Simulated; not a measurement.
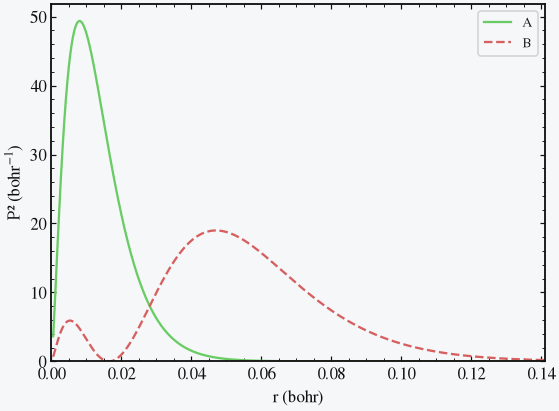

The uranium ion U⁸⁹⁺ in the configuration [He] 2s1. Computed with the in-house radial solver: Dirac Kohn-Sham, PBE, spin-unpolarised, spherical densities, point nucleus.

The plot shows the radial probability densities P² (large components) of 2s and 1s.

Which curve belongs to which orbital?

Answer. A is 1s; B is 2s. 1s: outer maximum at 0.00809 bohr, ⟨r⟩ = 0.0136 bohr, 0 nodes, eigenvalue −129.0 keV; 2s: outer maximum at 0.0473 bohr, ⟨r⟩ = 0.0543 bohr, 1 node, eigenvalue −32.75 keV.

Timing: the run behind this took 0.04 s (wall time) on one thread (processor not recorded).
